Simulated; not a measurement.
# GeCl2 (built on the sites of a database entry of GeI2): a soft mode frozen in

Which phase does GeCl2 (built on the sites of a database entry of GeI2) fall into along its unstable mode, and how much energy does it gain?

Main program and level: unnamed code; DFT PBEsol, scalar-relativistic, plane waves, PAW.

The structure was built from a prototype and need not be the compound's stable phase.

## Step 1: Set-up

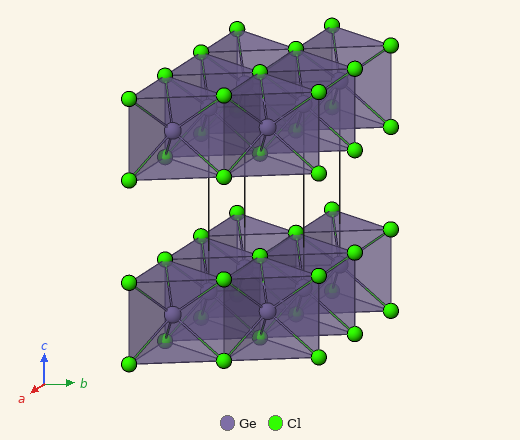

The cell as given, slightly off an axis (germanium purple, chlorine green). 2×1×1 cells are drawn. Some periodic images of atoms are drawn too.

## Step 2: Response at finite wavevector

The cell comes from relaxations at this level that are not shown. The mesh has a single point along some directions, so zone-edge points there are not solved. Linear response on a 3×3×1 q mesh gives force constants as far as a supercell of that size would, and the tensors from the zone-centre run are typed in so that the long-range dipole term is interpolated apart.

input.yaml

```yaml
crystal:
  lattice:
    - [3.7024191924, 3.0466e-06, 0.0]
    - [-1.8512122346, 3.2063875528, 0.0]
    - [0.0, 0.0, 7.3641441205]
  atoms:
    - { symbol: Ge, position: [0.0, 0.0, 0.0] }
    - { symbol: Cl, position: [0.3333333333, 0.6666666667, 0.2215511857] }
    - { symbol: Cl, position: [0.3333333333, 0.6666666667, 0.7784488143] }
kpoints:
  mp_grid: { grid: [6, 6, 4] }
hamiltonian:
  xc: pbesol
scf:
  occupations: { method: fixed }
output:
  eigenvalues: true
phonons:
  method: dfpt
  qmesh: [3, 3, 1]
  temperatures: { t_max: 1000, t_step: 50 }
  qpath:
    path:
      - [[0.0, 0.0, 0.0], [0.5, 0.0, 0.0], [0.33333333, 0.33333333, 0.0], [0.0, 0.0, 0.0], [0.0, 0.0, 0.5], [0.5, 0.0, 0.5], [0.33333333, 0.33333333, 0.5], [0.0, 0.0, 0.5]]
      - [[0.5, 0.0, 0.5], [0.5, 0.0, 0.0]]
      - [[0.33333333, 0.33333333, 0.5], [0.33333333, 0.33333333, 0.0]]
    npoints: 10
  non_analytic_term:
    high_frequency_dielectric_tensor: [[4.6112, 0.0, 0.0], [0.0, 4.6112, 0.0], [0.0, 0.0, 2.7411]]
    born_effective_charges:
      - { species: Ge, tensor: [[3.5502, 0.0, 0.0], [0.0, 3.5502, 0.0], [0.0, 0.0, 1.334]] }
      - { species: Cl, tensor: [[-1.7751, 0.0, 0.0], [0.0, -1.7751, 0.0], [0.0, 0.0, -0.667]] }
      - { species: Cl, tensor: [[-1.7751, 0.0, 0.0], [0.0, -1.7751, 0.0], [0.0, 0.0, -0.667]] }
    source: "zone-centre run at this cell"
```

Launch:

```console
$ dft run input.yaml --threads 4 --pin off --max-ram 7168MiB --backend cpu --events-out ev --progress --plain --runs-dir out
```

Numbers of over 12 decimals in the logs are rounded to 6 here.

Output:

```text
Warning: phonons: the dynamical matrix that this run interpolates holds no multipole term above the dipole-dipole one, and a site of this crystal is no centre of inversion, so its interpolated transverse optical and acoustic branches and sound speeds can stay off near Gamma, and the density of states and the thermodynamics with them. What a run solves at a wave vector of phonons.qpoints, Gamma apart, where the deck admits one, is free of this, and under fd what a larger phonons.supercell samples
Engine: dft, aarch64-unknown-linux-gnu
Pseudopotentials: kind: paw
Pseudopotential: Ge, paw, valence charge 14, recommended cutoff 420 eV (normal), Ge.paw
Pseudopotential: Cl, paw, valence charge 7, recommended cutoff 420 eV (normal), Cl.paw
Functional definition: PBEsol
  exchange = pbesol_x
  correlation = pbesol_c
Crystal: 3 atoms, lattice volume = 87.423 Å³
Basis set: ecut = 420 eV, 1741 PW (Γ), exchange–correlation on 50×50×100 points (8 copies of the dense FFT grid, shifted against one another)
Bands: 18, of which v1, the nominal top of the filled ones, is band 14 counted from 1 (13 counted from 0)
Symmetry: 12 space group operations
k-points: 21 of 144 (time reversal used)
Non-local potential: Ge, projectors of the file, l = 0: 2, l = 1: 2, l = 2: 3, l = 3: 1
Non-local potential: Cl, projectors of the file, l = 0: 2, l = 1: 2, l = 2: 2
PAW form: soft (Blöchl's): semilocal exchange-correlation on the pseudo side does not see the compensation charge
PAW frozen core: Ge, regenerated for the run's functional, and the local potential with it (the file was generated under x = pbe(κ = 0.804, μ = 0.219515), c = pbe(β = 0.066725))
PAW frozen core: Cl, regenerated for the run's functional, and the local potential with it (the file was generated under x = pbe(κ = 0.804, μ = 0.219515), c = pbe(β = 0.066725))
PAW one-centre angular grid: Ge, 590 points (default); XC on 64 Gauss nodes
PAW one-centre angular grid: Cl, 110 points (default); XC on 64 Gauss nodes
Initial density: superposition of atomic densities (neutral atoms: chi_scale 0, normalization atom), corrected by the library's trained network
Initial wavefunctions: pseudopotential atomic-orbital guess
Functional: x = pbesol(κ = 0.804, μ = 0.123457), c = pbesol(β = 0.046)
SCF iter   1: F=—  HF=-6377.035844 eV  |F-HF|=—  |Δ(HF+E_count)|=         —  Δρ=4.29e-3  dr2=2.35e-2  ethr=1.77e-3  ⟨swp⟩=4.4  Hψ=1597  notcnv=0  defer=26
preconditioner: auto → Resta (q_TF=auto, 2.257 Å⁻¹)  ε∞=3.7  [insulator: Δε(μ)=2.575 eV  Ē_g=10.345 eV  n_scr=22 (ndim 8)  ℏωp=16.8 eV  f_vac=0.219  ε∞_Penn≈3.7]
SCF iter   2: F=—  HF=-6377.028813 eV  |F-HF|=—  |Δ(HF+E_count)|=   7.03e-3  Δρ=1.57e-3  dr2=2.68e-3  ethr=8.39e-5  ⟨swp⟩=2.7  Hψ=734  notcnv=0  defer=38
SCF iter   3: F=—  HF=-6377.028208 eV  |F-HF|=—  |Δ(HF+E_count)|=   6.05e-4  Δρ=5.71e-4  dr2=4.66e-4  ethr=9.58e-6  ⟨swp⟩=2.9  Hψ=701  notcnv=0  defer=39
SCF iter   4: F=—  HF=-6377.028246 eV  |F-HF|=—  |Δ(HF+E_count)|=   3.81e-5  Δρ=2.20e-4  dr2=6.98e-5  ethr=1.66e-6  ⟨swp⟩=2.0  Hψ=708  notcnv=0  defer=38
SCF iter   5: F=—  HF=-6377.028247 eV  |F-HF|=—  |Δ(HF+E_count)|=   1.13e-6  Δρ=8.62e-5  dr2=1.09e-5  ethr=2.49e-7  ⟨swp⟩=2.0  Hψ=675  notcnv=0  defer=21
SCF iter   6: F=—  HF=-6377.028267 eV  |F-HF|=—  |Δ(HF+E_count)|=   2.01e-5  Δρ=1.95e-5  dr2=4.42e-7  ethr=3.89e-8  ⟨swp⟩=2.0  Hψ=514  notcnv=0  defer=21
SCF iter   7: F=—  HF=-6377.028267 eV  |F-HF|=—  |Δ(HF+E_count)|=   1.08e-7  Δρ=4.07e-6  dr2=1.88e-8  ethr=1.58e-9  ⟨swp⟩=2.0  Hψ=516  notcnv=0  defer=7
SCF iter   8: F=—  HF=-6377.028267 eV  |F-HF|=—  |Δ(HF+E_count)|=   9.25e-8  Δρ=7.21e-7  dr2=4.43e-10  ethr=6.72e-11  ⟨swp⟩=2.4  Hψ=620  notcnv=0  defer=13
SCF iter   9: F=—  HF=-6377.028267 eV  |F-HF|=—  |Δ(HF+E_count)|=   2.24e-9  Δρ=1.30e-7  dr2=1.49e-11  ethr=1.58e-12  ⟨swp⟩=2.2  Hψ=637  notcnv=0  defer=14
SCF iter  10: F=-6377.028267 eV  HF=-6377.028267 eV  |F-HF|=9.09e-13  |Δ(HF+E_count)|=  3.55e-11  Δρ=2.53e-8  dr2=8.94e-13  ethr=1.00e-12  ⟨swp⟩=8.5  Hψ=2001  notcnv=0
SCF 1 converged in 10 iterations: F = -6377.028267 eV  dr2 = 8.94e-13
  greatest PAW one-centre occupation: 0.999 electrons in one spin orbital (limit 2), on the Ge atom at site 0 (counted from 0), in its partial waves of l = 2
NSCF: frozen V_eff on 21 k-points
NSCF: frozen V_eff on 76 k-points
DFPT response loops at q = (0, 0, 0) (fractional): preconditioner auto → none (the input reference at scf.mixing.eps_inf says where Resta's filter doesn't serve); β = 0.50; Broyden in place of MSR1
NSCF: frozen V_eff on 288 k-points
DFPT response loops at q = (0, 0.333333, 0) (fractional): mixed as the last ones told, above
NSCF: frozen V_eff on 288 k-points
DFPT response loops at q = (0.333333, 0.333333, 0) (fractional): mixed as the last ones told, above
WARN: phonons: 4 modes above zero would be rigid motions if what is in doubt were free, and are counted in the zero-point energy, free energy, entropy and heat capacity. With what each adds to F at 1000 K, by the weight of its row in the mesh: 0.72 cm⁻¹ (-0.000 eV; rigid weight 1.000, of which rotation 0.000), 1.35 cm⁻¹ (-0.000 eV; rigid weight 1.000, of which rotation 0.000), 1.82 cm⁻¹ (-0.000 eV; rigid weight 1.000 [...]
SCF converged after 10 iterations
Free energy (F): -6377.028267 eV
Harris-Foulkes:  -6377.028267 eV  (|F-HF|=9.09e-13)
Internal energy: -6377.028267 eV  (E = F + TS)
E sigma→0 (E₀):  -6377.028267 eV
Fermi energy:    1.835491 eV
--- Per-component energies (eV) ---
  E_band       = -283.314696
  E_kinetic    = 428.500591
  E_local      = -4088.822639  (includes V_loc(G=0)·N_el)
  E_nonlocal   = 470.968486
  E_hartree    = 1751.709953
  E_xc         = -285.365080
  E_vxc        = -305.033092  (∫ρ·V_xc dr)
  E_paw        = -3254.182446  (= ΣΔE_a)
  E_vpaw       = -292.348427  (= ΣTr[D̂ρ^β])
  E_aug_tail   = 0.000505  (compensation charges beyond the density's cutoff)
  E_ewald      = -1400.912437
  E_core_change = 1.074800  (= ΣΔE_core)
  E_smearing   = -0.000000  (= −TS)
  E_closure    = 0.000000  (closes the sum)
  Σ components = -6377.028267   (vs F -6377.028267, Δ=0.00e0)
--- Band table (eV; the first three rows and the last of 21) ---
  k-point 0: bands = [... 10 lower, 0.1356, 0.6820, 0.6820, 1.0346, 5.3262, 6.1293, 6.1293, 9.1670]
  k-point 1: bands = [... 10 lower, 0.1426, 0.6729, 0.6729, 1.2173, 5.2140, 6.1340, 6.1340, 9.5165]
  k-point 2: bands = [... 10 lower, 0.1498, 0.6636, 0.6636, 1.3605, 5.1091, 6.1387, 6.1387, 9.9383]
  k-point 20: bands = [... 10 lower, -1.5765, -0.7207, 0.4727, 1.6502, 4.6091, 6.9811, 6.9964, 11.2987]
--- Phonons (Γ-DFPT): 4 representative perturbations + reference (Σ response iterations 14) ---
  ASR residual: 2.062e-4 → 0.000e0 eV/Å²; symmetrization residual: 3.394e-6 eV/Å²
  ASR residual per site (eV/Å²): 4.39e-5 2.06e-4 2.06e-4
  Γ frequencies (cm⁻¹): 0.00 0.00 0.00 82.32 82.32 103.29 103.29 231.67 266.12
--- Phonons (arbitrary-q DFPT): 3 irreducible q on the 3×3×1 mesh ---
  q = [0.0000, 0.0000, 0.0000] (star 1, of the zone-centre solve; hermiticity 6.31e-7, symmetrization 1.82e-7): -0.00 -0.00 -0.00 82.32 82.32 103.29 103.29 231.67 266.12
  q = [0.0000, 0.3333, 0.0000] (star 6, 6 solved perturbations in 651 linear systems a pass and spin channel, the states on 144 of 144 k-point pairs; hermiticity 7.57e-7, symmetrization 7.74e-7): -43.62 12.61 65.70 77.10 109.61 119.27 196.94 198.54 230.77
  q = [0.3333, 0.3333, 0.0000] (star 2, 4 solved perturbations in 316 linear systems a pass and spin channel, the states on 144 of 144 k-point pairs; hermiticity 1.88e-6, symmetrization 1.41e-6): -116.64 -40.35 58.62 114.79 127.31 150.67 172.72 179.64 220.91
  sum rule: each row above includes the acoustic sum rule's correction from the zone centre's row sums; it moved no ω² by more than (1.26 cm⁻¹)²
  mesh force constants: q→R imaginary residual 0.00e0; ASR residual 2.062e-4 → 0.000e0 eV/Å²; symmetrization residual 1.554e-15 eV/Å²
  interpolated dispersion: 94 rows × 9 modes
  density of states and harmonic sums: on the 21×21×9 q-mesh, interpolated from the force constants of a 3×3×1 supercell (with the dipole–dipole term of supplied tensors)
  largest difference from the sums on the solved wave vectors: F 1.08e-1 eV, S 1.23e-4 and C_V 2.37e-5 eV/K
  zero-point energy: 0.063181 eV/cell   skipped modes (ω ≤ 0): 386, of them read as no rigid motion or as one in doubt: 383 (1.619e0 modes/cell left out, lowest -116.64 cm⁻¹)   rigid motions above zero, counted: 4   left out of the sums: 1.80e-1 of the cell's modes: C_V's classical limit lies that fraction below 3 k_B per atom; for a crystal, a wire or a layer, F and S can be off by more, and a phonons.interpolated_qmesh denser along its periods is the remedy for the sampling
```

Run time: 53 s. Hardware: 4 threads of Arm Neoverse V1, shared host; peak memory 0.82 GiB; 3.4 min of CPU time.

In the SCF lines HF is the Harris–Foulkes energy and dr2 the Hartree energy of the density residual, in eV; the loop may stop once dr2 is under the threshold and the program's other checks hold. Hψ counts applications of the Hamiltonian.

This step gave:

| Quantity | Value |
| --- | --- |
| gap on the k-mesh | 2.638 eV |
| volume per atom | 29.14 Å³ |
| sum-rule residual before enforcement | 2.06e-4 eV/Å² |
| point group | -6m2 |
| highest optical mode at the zone centre (no LO-TO term) | 266.1 cm⁻¹ |
| lowest optical zone-centre mode | 82.32 cm⁻¹ |
| lowest mode on the q mesh (acoustic modes at Γ apart) | -116.6 cm⁻¹ |
| highest frequency at a solved wavevector (no LO-TO term at Γ) | 266.1 cm⁻¹ |

Frequencies (cm⁻¹) solved at each irreducible wavevector; negative means imaginary. Frequencies by wavevector, by row:

```csv
q in reciprocal lattice units,star,mode 1,mode 2,mode 3,mode 4,mode 5,mode 6,mode 7,mode 8,mode 9
0 0 0,1,0,0,0,82.3,82.3,103.3,103.3,231.7,266.1
0 0.3333 0,6,-43.6,12.6,65.7,77.1,109.6,119.3,196.9,198.5,230.8
0.3333 0.3333 0,2,-116.6,-40.4,58.6,114.8,127.3,150.7,172.7,179.6,220.9
```

Symmetry leaves 3 wavevectors to solve. The lowest mode among them, the acoustic zeros apart, lies at q = (0.333, 0.333, 0) and is imaginary, 116.6i cm⁻¹, so the energy falls along it.

## Step 3: The mode frozen in, largest atomic shift 0 Å

The mode followed lies at q = (0, 0.333, 0) with frequency 43.6i cm⁻¹, one of the unstable modes though not the softest. At small amplitude the distorted cell has space group no. 6 by a symmetry search on the positions. The undistorted cell that holds it gives the zero of energy on the same k mesh.

System of this step: GeCl2 (built on the sites of a database entry of GeI2). It takes space group P-6m2 (No. 187, hexagonal). The conventional cell has a = 3.702 Å, b = 3.702 Å, c = 7.364 Å, α = 90.00°, β = 90.00°, γ = 120.00°. Nearest to Ge lie 6 Cl at 2.69 Å. Cl has 3 Ge at 2.69 Å nearest. Farther neighbours and most contacts between anions are not listed.

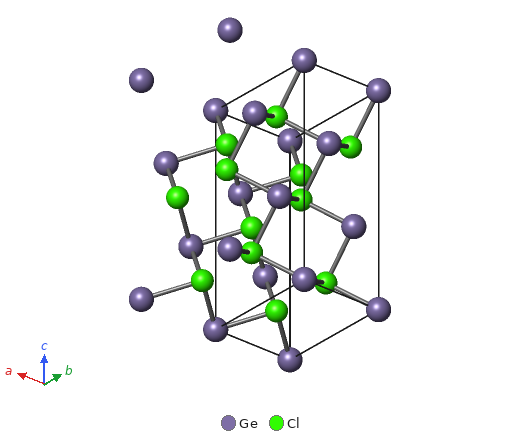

The cell of this step (germanium purple, chlorine green). Bonds to atoms that aren't drawn are left out. 2×1×1 cells are drawn. Some periodic images of atoms are drawn too.

input.yaml

```yaml
crystal:
  lattice:
    - [-3.7024191924, -3.0466e-06, 0.0]
    - [0.0, 0.0, -7.3641441205]
    - [-1.851201681, -9.6191687515, 0.0]
  atoms:
    - { symbol: Ge, position: [0.3333333333, 0.0, 0.3333333333] }
    - { symbol: Ge, position: [0.0, 0.0, 0.0] }
    - { symbol: Ge, position: [0.6666666667, 0.0, 0.6666666667] }
    - { symbol: Cl, position: [0.7777777778, 0.7784488143, 0.4444444444] }
    - { symbol: Cl, position: [0.4444444444, 0.7784488143, 0.1111111111] }
    - { symbol: Cl, position: [0.1111111111, 0.7784488143, 0.7777777778] }
    - { symbol: Cl, position: [0.7777777778, 0.2215511857, 0.4444444444] }
    - { symbol: Cl, position: [0.4444444444, 0.2215511857, 0.1111111111] }
    - { symbol: Cl, position: [0.1111111111, 0.2215511857, 0.7777777778] }
kpoints:
  mp_grid: { grid: [6, 4, 6] }
hamiltonian:
  xc: pbesol
scf:
  occupations: { method: gaussian, width: 0.02 }
output:
  forces: true
  stress: true
  eigenvalues: true
```

Output:

```text
[...]
Crystal: 9 atoms, lattice volume = 262.268 Å³
Basis set: ecut = 420 eV, 5139 PW (Γ), exchange–correlation on 50×100×144 points (8 copies of the dense FFT grid, shifted against one another)
Bands: 51, of which v1, the nominal top of the filled ones, is band 42 counted from 1 (41 counted from 0)
Symmetry: 12 space group operations
[...]
k-point 0: bands = [... 38 lower, 0.6820, 1.0345, 1.4025, 1.4025, 4.7140, 4.7140, 5.3262, 6.1293, ... 4 higher]
  k-point 1: bands = [... 38 lower, 0.6676, 1.2029, 1.2304, 1.5682, 4.5854, 4.8838, 5.4257, 6.0046, ... 4 higher]
  k-point 2: bands = [... 38 lower, 0.6708, 1.1039, 1.4654, 1.6643, 4.5027, 5.1027, 5.6782, 5.7109, ... 4 higher]
  k-point 38: bands = [... 38 lower, 0.3949, 1.2426, 1.4084, 1.6641, 4.6635, 4.7380, 4.8235, 6.2408, ... 4 higher]
[key lines of the parts left out:]
SCF converged after 8 iterations
Free energy (F): -19131.084963 eV
Fermi energy:    3.165509 eV
P = ⅓ Tr σ = 0.0001 GPa (0.001 kbar)
```

Elapsed: 11 s, on 4 threads; peak memory 0.74 GiB.

Numbers from this step:

| Item | Value |
| --- | --- |
| pressure | 7.59e-5 GPa |
| gap on the k-mesh | 2.617 eV |
| energy from the undistorted cell | 0 meV/atom |

At this level the gap is 2.62 eV on the k-mesh of the self-consistent run, which can miss the band edges.

## Step 4: The mode frozen in, largest atomic shift 0.32 Å

The atoms are moved along the unstable eigenvector, the largest shift by 0.32 Å, with the cell fixed.

input.yaml

```yaml
crystal:
  lattice:
    - [-3.7024191924, -3.0466e-06, 0.0]
    - [0.0, 0.0, -7.3641441205]
    - [-1.851201681, -9.6191687515, 0.0]
  atoms:
    - { symbol: Ge, position: [0.3027502547, 0.0, 0.3333333333] }
    - { symbol: Ge, position: [0.0231665215, 0.0, 0.0] }
    - { symbol: Ge, position: [0.6740821144, 0.0, 0.6666666667] }
    - { symbol: Cl, position: [0.7652401916, 0.7784488143, 0.4444444444] }
    - { symbol: Cl, position: [0.3705516003, 0.7784488143, 0.1111111111] }
    - { symbol: Cl, position: [0.1975410866, 0.7784488143, 0.7777777778] }
    - { symbol: Cl, position: [0.7652401916, 0.2215511857, 0.4444444444] }
    - { symbol: Cl, position: [0.3705516003, 0.2215511857, 0.1111111111] }
    - { symbol: Cl, position: [0.1975410866, 0.2215511857, 0.7777777778] }
kpoints:
  mp_grid: { grid: [6, 4, 6] }
hamiltonian:
  xc: pbesol
scf:
  occupations: { method: gaussian, width: 0.02 }
output:
  forces: true
  stress: true
  eigenvalues: true
```

Output:

```text
[...]
Crystal: 9 atoms, lattice volume = 262.268 Å³
Basis set: ecut = 420 eV, 5139 PW (Γ), exchange–correlation on 50×100×144 points (8 copies of the dense FFT grid, shifted against one another)
Bands: 51, of which v1, the nominal top of the filled ones, is band 42 counted from 1 (41 counted from 0)
Symmetry: 2 space group operations
[...]
k-point 0: bands = [... 38 lower, 0.7582, 1.0057, 1.3954, 1.4617, 4.6165, 4.7648, 5.4443, 5.8049, ... 4 higher]
  k-point 1: bands = [... 38 lower, 0.7328, 1.1782, 1.2696, 1.5777, 4.5587, 4.8632, 5.5420, 5.7311, ... 4 higher]
  k-point 2: bands = [... 38 lower, 0.7421, 1.1414, 1.4468, 1.6539, 4.4974, 5.0480, 5.5376, 5.7857, ... 4 higher]
  k-point 59: bands = [... 38 lower, 0.4455, 1.1769, 1.5430, 1.6528, 4.6371, 4.7756, 5.0210, 6.1933, ... 4 higher]
[key lines of the parts left out:]
SCF converged after 8 iterations
Free energy (F): -19131.107482 eV
Fermi energy:    3.200574 eV
P = ⅓ Tr σ = 0.5504 GPa (5.504 kbar)
```

The job ended after 17 s (4 threads; peak memory 0.89 GiB; 66 s of CPU time).

This step gave:

| Quantity | Value |
| --- | --- |
| pressure | 0.5504 GPa |
| gap on the k-mesh | 2.547 eV |
| energy from the undistorted cell | -2.502 meV/atom |

The energy, extrapolated to zero smearing, is -2.50 meV/atom against the undistorted cell.

The run ends at a pressure of 0.55 GPa, with forces up to 0.23 eV/Å.

## Step 5: Energy along the mode, all amplitudes (two of the runs are shown above)

An imaginary frequency means negative curvature, so the energy should fall and then rise again as anharmonic terms take over.

This step gave:

```
depth at the lowest point sampled  : 2.502 meV/atom
largest atomic shift at that point : 0.32 Å
```

Energy from the parent against largest shift of an atom, one sign:

```csv
"largest shift of an atom, one sign (Å)",energy from the parent (meV/atom)
0.000,0
0.040,-0.086
0.080,-0.334
0.140,-0.945
0.220,-1.92
0.320,-2.50
0.450,0.372
0.600,13.8
```

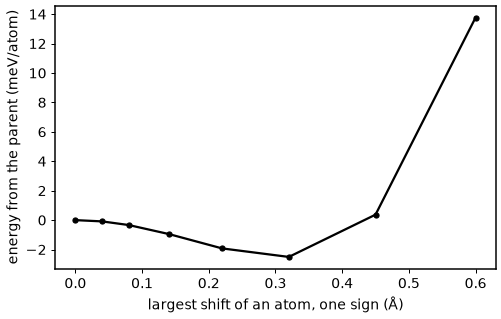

Energy from the parent, plotted against largest shift of an atom, one sign.

Displacement at unit largest shift by atom:

```csv
atom,x (Å),y (Å),z (Å),size
Ge1,0.35,0.00,0.00,0.35
Ge2,-0.27,0.00,0.00,0.27
Ge3,-0.09,0.00,0.00,0.09
Cl4,0.14,0.00,0.00,0.14
Cl5,0.85,0.00,0.00,0.85
Cl6,-1.00,0.00,0.00,1.00
Cl7,0.14,0.00,0.00,0.14
Cl8,0.85,0.00,0.00,0.85
Cl9,-1.00,0.00,0.00,1.00
```

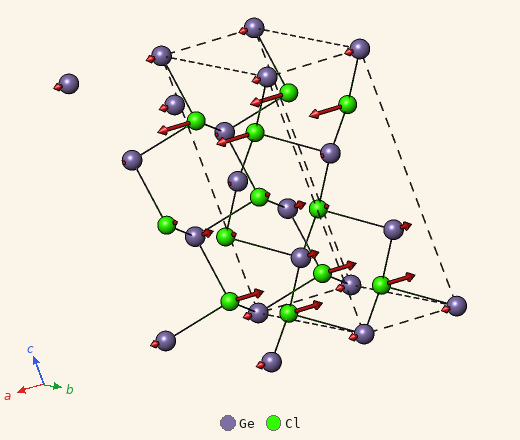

Displacement at unit largest shift as arrows, the longest 1 Å. Bonds to atoms that aren't drawn are left out. 2×1×1 cells are drawn. Some periodic images of atoms are drawn too.

The lowest of the steps tried is at 0.32 Å, 2.50 meV/atom below the parent; the bottom of the well need not coincide with a step.

(Continued in part 2 of 2.)

[Logs are printed without paths, hosts, clocks, repeated set-up lines and the standing remarks that a program may print on its own settings, such as how far it seeks lower states.]

[Hosts, paths, dates, database ids (printed as entryN), source tags and the programs' standing remarks are cut or masked in the printed files.]
